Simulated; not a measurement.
## Electronic structure of H5NSi···CH5N in real space

```yaml
atoms:
  - { symbol: Si, position_ang: [-0.7234, 0.3785, 0.9863] }
  - { symbol: H, position_ang: [0.6738, 0.0308, 1.3477] }
  - { symbol: H, position_ang: [-0.8704, 1.1914, -0.2470] }
  - { symbol: H, position_ang: [-1.5709, -0.8486, 0.9143] }
  - { symbol: N, position_ang: [-1.2256, 1.4557, 2.2563] }
  - { symbol: H, position_ang: [0.5702, -1.9955, -0.6945] }
  - { symbol: N, position_ang: [0.2854, -1.0968, -1.0626] }
  - { symbol: C, position_ang: [1.4024, -0.4003, -1.6768] }
  - { symbol: H, position_ang: [-2.1021, 1.9454, 2.1642] }
  - { symbol: H, position_ang: [-1.0860, 1.1793, 3.2159] }
  - { symbol: H, position_ang: [-0.4545, -1.2671, -1.7317] }
  - { symbol: H, position_ang: [2.1659, -0.2111, -0.9194] }
  - { symbol: H, position_ang: [1.0617, 0.5716, -2.0398] }
  - { symbol: H, position_ang: [1.8733, -0.9331, -2.5129] }
```

The reactant side of a reaction path; geometry: PBE0-D4/def2-TZVP.

Level of theory: RKS PBE0-D4/def2-TZVPP.

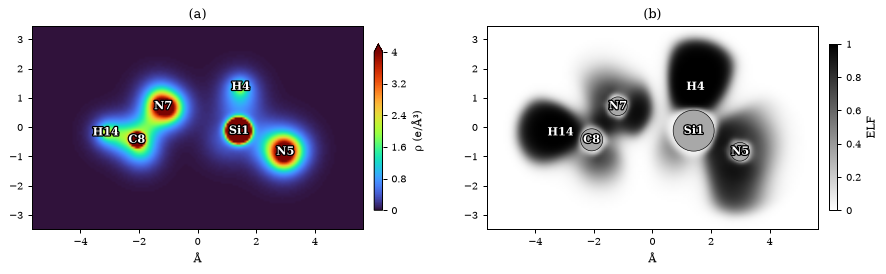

Figure 1. (a) total electron density; (b) electron localisation function on the plane of atoms N7, C8 and H14. Grey discs cover the atomic cores in the ELF map.

Q: Describe what can be read from this map.

A:
- The plane passes through Si, H, N and C nuclei.
- Si1···N7 (2.72 Å): the density falls to about 0.14 e/Å³ on the way; the ELF is about 0.20 at the midpoint.
- C–N (1.45 Å): the density is about 1.9 e/Å³ at the midpoint; the ELF peaks at about 0.90 between the atoms (a covalent bond).
- Si–N (1.74 Å): ρ is about 1.1 e/Å³ halfway; the ELF peaks at about 0.90 between the atoms: a shared but strongly polarised pair.
- C–H (1.10 Å): ρ at the midpoint is about 2 e/Å³; the ELF climbs to about 1 towards the hydrogen, as it does in any bond to H: an ordinary covalent bond to hydrogen.
- Si–H (1.49 Å): the density is about 0.8 e/Å³ at the midpoint; the ELF climbs to about 1 towards the hydrogen.
- The ELF also peaks beside N5, away from the bonds: lone-pair regions.

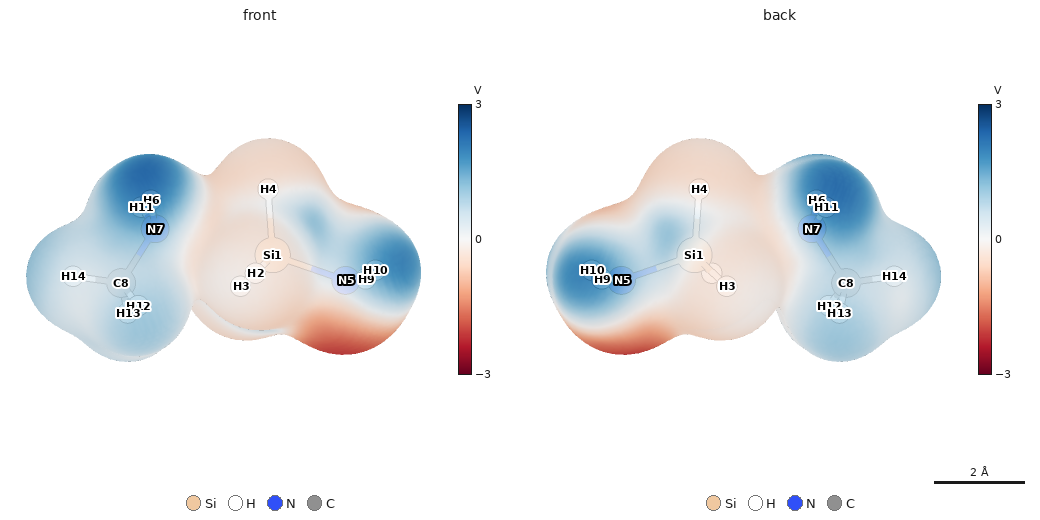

Figure 2. The molecular electrostatic potential painted on the density surface at 0.004 e/bohr³, seen from the front and from behind; red is negative and blue positive.

Q: Describe the electrostatic potential map.

A: The most negative region (about −2.0 V, or −46 kcal/mol for a unit charge) lies over N5, the most positive (about +2.3 V, or +53 kcal/mol for a unit charge) over H6 and H11. N5 is a likely acceptor of a hydrogen bond.

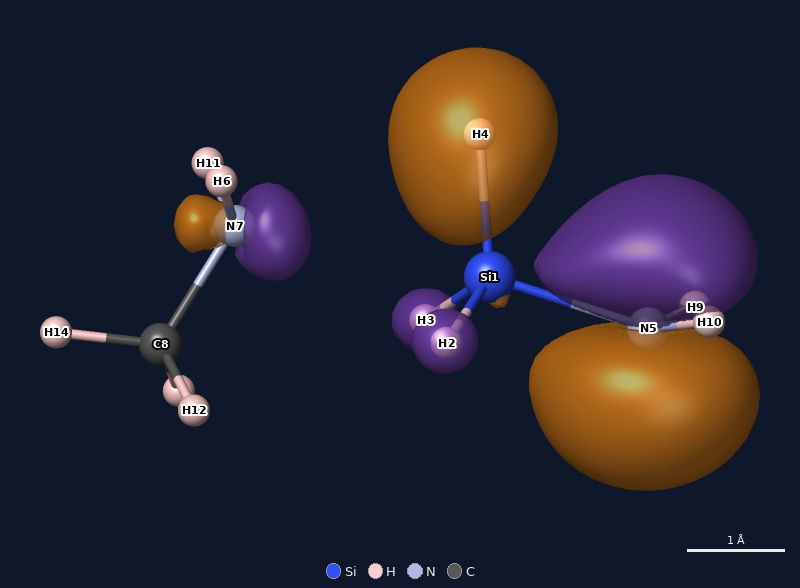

Figure 3. The HOMO at ±0.1 Å⁻³ᐟ² (orange and purple are the two phases), seen across its widest extent.

Q: Where does this orbital lie, and at what energy?

A: By Hirshfeld shares it lies mainly on N5 (about 60 %), Si1 (about 15 %) and H4 (about 10 %). Its energy is −6.69 eV.

The PBE0-D4/def2-TZVPP run behind this (14 atoms in its input) took 1.6 s (wall time) on 8 threads of Arm Neoverse V1. Command: `dft run in.yaml --threads 8 --pin off --events-out ev --progress --plain --max-ram 19148MiB`. The host was shared, and the program was a development build.
